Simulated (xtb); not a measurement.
# CH4BClOSi (SMILES Cl[SiH]1BCO1), step by step, part 2 of 2

xtb 6.7.1 later snapshot. Earlier steps stand in the parts before.

### 4 CH3BClOSi−: an optimisation with harmonic vibrations at GFN1-xTB (ALPB dmso) (run 3)

.CHRG

```
-1
```

.UHF

```
0
```

mol.xyz

```xyz
8

Cl    -1.22596     2.65695    -0.07980
Si     0.10928     1.17217    -0.39142
B      0.59366    -0.17818     0.94940
C     -0.22361    -1.14509     0.02135
O     -0.68095    -0.17934    -0.95519
H      1.01804     1.64034    -1.44025
H      0.34998    -1.91982    -0.49892
H     -1.09847    -1.64052     0.45456
```

Started as:

```console
$ xtb mol.xyz --alpb dmso --gfn 1 --ohess --parallel 1 | tee mol.out
```

The log of the run (excerpt; [...] marks lines left out):

```text
* xtb version 6.7.1
[...]
      * Solvation model:               ALPB
        Solvent                        dmso
[...]
        Solvent mass                       7.8130E+01 g/mol
[...]
          :  # basis functions                  38          :
[...]
          :  # electrons                        28          :
[...]
          :  Hamiltonian                  GFN1-xTB          :
[...]
          :  net charge                         -1          :
          :  unpaired electrons                  0          :
[...]
   *** convergence criteria satisfied after 11 iterations ***
[...]
   *** GEOMETRY OPTIMIZATION CONVERGED AFTER 14 ITERATIONS ***
[...]
   *** convergence criteria satisfied after 3 iterations ***
[...]
         ::                     SUMMARY                     ::
         :::::::::::::::::::::::::::::::::::::::::::::::::::::
         :: total energy             -16.261832232486 Eh    ::
         :: w/o Gsasa/hb/shift       -16.256790585144 Eh    ::
         :: gradient norm              0.000408459897 Eh/a0 ::
         :: HOMO-LUMO gap              1.339265937394 eV    ::
         ::.................................................::
         :: SCC energy               -16.335347493031 Eh    ::
         :: -> electrostatic           0.142153444812 Eh    ::
         :: -> Gsolv                  -0.075649308059 Eh    ::
         ::    -> Gelec               -0.070607660717 Eh    ::
         ::    -> Gsasa               -0.012617527510 Eh    ::
         ::    -> Ghb                 -0.000048398837 Eh    ::
         ::    -> Gshift               0.007624279005 Eh    ::
         :: repulsion energy           0.076537252964 Eh    ::
         :: dispersion energy         -0.003021992420 Eh    ::
         :: halogen bond corr.         0.000000000000 Eh    ::
[...]
        14        2.0000           -0.2748874              -7.4801 (HOMO)
        15                         -0.2256703              -6.1408 (LUMO)
[...]
          | TOTAL ENERGY              -16.261832233439 Eh   |
          | TOTAL ENTHALPY            -16.213170166494 Eh   |
          | TOTAL FREE ENERGY         -16.251316515041 Eh   |
          | GRADIENT NORM               0.000408451130 Eh/α |
[...]
```

Standard error:

```text
normal termination of xtb
```

It also wrote vibspectrum:

```text
$vibrational spectrum
#  mode     symmetry     wave number   IR intensity    selection rules
#                         cm**(-1)      (km*mol⁻¹)        IR
     1                      -0.00         0.00000          -
     2                      -0.00         0.00000          -
     3                      -0.00         0.00000          -
     4                       0.00         0.00000          -
     5                       0.00         0.00000          -
     6                       0.00         0.00000          -
     7        a             62.65        33.65377         YES
     8        a            112.56        47.16658         YES
     9        a            211.77        29.71008         YES
    10        a            318.38       150.17331         YES
    11        a            429.29       240.40886         YES
    12        a            519.07        61.21629         YES
    13        a            664.51       350.98091         YES
    14        a            702.36       229.55394         YES
    15        a            739.51        69.42771         YES
    16        a            792.50       229.23951         YES
    17        a            810.39        46.75670         YES
    18        a            972.21       130.65662         YES
    19        a           1191.57         5.94854         YES
    20        a           1248.29         2.30166         YES
    21        a           1474.86        10.59159         YES
    22        a           2047.37       820.69044         YES
    23        a           2926.94       121.16904         YES
    24        a           2931.58        88.24421         YES
$end
```

Run time: 0.4 s. Hardware: 1 thread of Arm Neoverse V1, shared host.

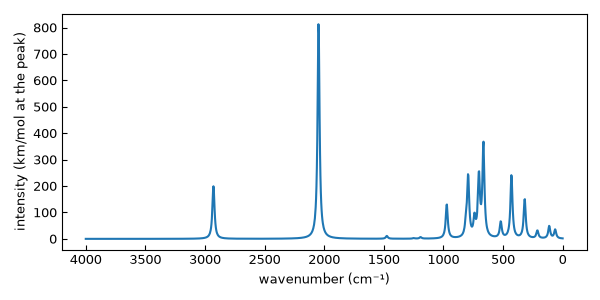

Harmonic infrared spectrum, unscaled, lines broadened by 10 cm⁻¹.

### 5 CH3BClOSi−: an optimisation with harmonic vibrations at GFN1-xTB (ALPB dmso) (run 4)

xcontrol

```
$chrg -1
$spin 0
$end
```

geom.xyz

```xyz
8
start
Cl    -1.22596000     2.65695000    -0.07980000
Si     0.10928000     1.17217000    -0.39142000
B      0.59366000    -0.17818000     0.94940000
C     -0.22361000    -1.14509000     0.02135000
O     -0.68095000    -0.17934000    -0.95519000
H      1.15804000    -0.40651000     1.94027000
H      0.34998000    -1.91982000    -0.49892000
H     -1.09847000    -1.64052000     0.45456000
```

Started as:

```console
$ xtb geom.xyz --ohess --gfn1 --input xcontrol --alpb dmso > run.log 2> xtb.err
```

The log of the run (excerpt; [...] marks lines left out):

```text
* xtb version 6.7.1
[...]
[WARNING] Please study the warnings concerning your input carefully
-1- prog_main_parseArguments: The use of '--gfn1' is discouraged, please use '--gfn 1' next time
########################################################################
[...]
      * Solvation model:               ALPB
        Solvent                        dmso
[...]
        Solvent mass                       7.8130E+01 g/mol
[...]
          :  # basis functions                  38          :
[...]
          :  # electrons                        28          :
[...]
          :  Hamiltonian                  GFN1-xTB          :
[...]
          :  net charge                         -1          :
          :  unpaired electrons                  0          :
[...]
   *** convergence criteria satisfied after 10 iterations ***
[...]
   *** GEOMETRY OPTIMIZATION CONVERGED AFTER 12 ITERATIONS ***
[...]
   *** convergence criteria satisfied after 3 iterations ***
[...]
         ::                     SUMMARY                     ::
         :::::::::::::::::::::::::::::::::::::::::::::::::::::
         :: total energy             -16.257032843536 Eh    ::
         :: w/o Gsasa/hb/shift       -16.253299874987 Eh    ::
         :: gradient norm              0.000805112848 Eh/a0 ::
         :: HOMO-LUMO gap              1.849963475037 eV    ::
         ::.................................................::
         :: SCC energy               -16.343433519279 Eh    ::
         :: -> electrostatic           0.146421027182 Eh    ::
         :: -> Gsolv                  -0.074254865968 Eh    ::
         ::    -> Gelec               -0.070521897419 Eh    ::
         ::    -> Gsasa               -0.011293014390 Eh    ::
         ::    -> Ghb                 -0.000064233165 Eh    ::
         ::    -> Gshift               0.007624279005 Eh    ::
         :: repulsion energy           0.089192692946 Eh    ::
         :: dispersion energy         -0.002792017203 Eh    ::
         :: halogen bond corr.         0.000000000000 Eh    ::
[...]
        14        2.0000           -0.2715123              -7.3882 (HOMO)
        15                         -0.2035274              -5.5383 (LUMO)
[...]
          | TOTAL ENERGY              -16.257032844520 Eh   |
          | TOTAL ENTHALPY            -16.206979102350 Eh   |
          | TOTAL FREE ENERGY         -16.244050439736 Eh   |
          | GRADIENT NORM               0.000805108479 Eh/α |
[...]
```

Standard error:

```text
normal termination of xtb
```

It also wrote xtbopt.xyz:

```text
8
 energy: -16.257032843536 gnorm: 0.000805112848 xtb: 6.7.1
Cl          -1.18463267272013        2.83813498002323       -0.33068126565012
Si           0.04824444204114        1.14270865655307       -0.16732131357919
B            0.36769250695511       -0.16442396432086        1.19925088090231
C           -0.23226669011168       -1.17705455326040        0.03279043012934
O           -0.75777078778594       -0.16378171902980       -0.91236309761156
H            1.40604024210374       -0.48632210580641        1.75271329792284
H            0.43489032696491       -1.86586731350266       -0.50777784353878
H           -1.10023092878308       -1.76372613655444        0.37364532794265
```

Run time: 0.38 s. Hardware: 1 thread of Arm Neoverse V1, shared host.

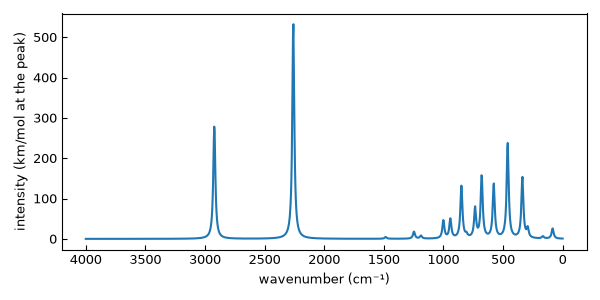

Harmonic infrared spectrum, unscaled, lines broadened by 10 cm⁻¹.

### 6 Summary of results

This closing draws on all 2 parts.

| quantity | value |
| --- | --- |
| run 1, GFN1-xTB: total energy at the end | -16.56583 Eh |
| run 1, GFN1-xTB: dipole moment | 2.62 D |
| run 1, GFN1-xTB: HOMO energy | -11.03 eV |
| run 1, GFN1-xTB: LUMO energy | -8.27 eV |
| run 1, GFN1-xTB: HOMO–LUMO gap | 2.76 eV |
| run 1, GFN1-xTB: dispersion energy | -8.39 kJ/mol |
| run 1, GFN1-xTB: solvent term in the energy | -18.9 kJ/mol |
| run 1, GFN1-xTB: lowest harmonic wavenumber | 101 cm⁻¹ |
| run 1, GFN1-xTB: highest harmonic wavenumber | 3011 cm⁻¹ |
| run 1, GFN1-xTB: zero-point energy | 136.8 kJ/mol |
| CH3BClOSi−, run 2: total energy at the end | -16.31343 Eh |
| CH3BClOSi−, run 2: HOMO energy | -8.27 eV |
| CH3BClOSi−, run 2: LUMO energy | -4.29 eV |
| CH3BClOSi−, run 2: HOMO–LUMO gap | 3.98 eV |
| CH3BClOSi−, run 2: dispersion energy | -7.33 kJ/mol |
| CH3BClOSi−, run 2: solvent term in the energy | -197.7 kJ/mol |
| CH3BClOSi−, run 2: lowest harmonic wavenumber | 116 cm⁻¹ |
| CH3BClOSi−, run 2: highest harmonic wavenumber | 3029 cm⁻¹ |
| CH3BClOSi−, run 2: zero-point energy | 106.2 kJ/mol |
| CH3BClOSi−, run 3: total energy at the end | -16.26183 Eh |
| CH3BClOSi−, run 3: HOMO energy | -7.48 eV |
| CH3BClOSi−, run 3: LUMO energy | -6.14 eV |
| CH3BClOSi−, run 3: HOMO–LUMO gap | 1.34 eV |
| CH3BClOSi−, run 3: dispersion energy | -7.93 kJ/mol |
| CH3BClOSi−, run 3: solvent term in the energy | -198.6 kJ/mol |
| CH3BClOSi−, run 3: lowest harmonic wavenumber | 63 cm⁻¹ |

All 21 modes (run 1, GFN1-xTB) are real, so the shape is a minimum at this level. Mulliken charges (run 1, GFN1-xTB) run from -0.47 on O5 to +0.37 on Si2. All 18 modes (CH3BClOSi−, run 2) are real, so the shape is a minimum at this level. Mulliken charges (CH3BClOSi−, run 2) run from -0.51 on O5 to +0.29 on Si2. All 18 modes (CH3BClOSi−, run 3) are real, so the shape is a minimum at this level. All 18 modes (CH3BClOSi−, run 4) are real, so the shape is a minimum at this level.
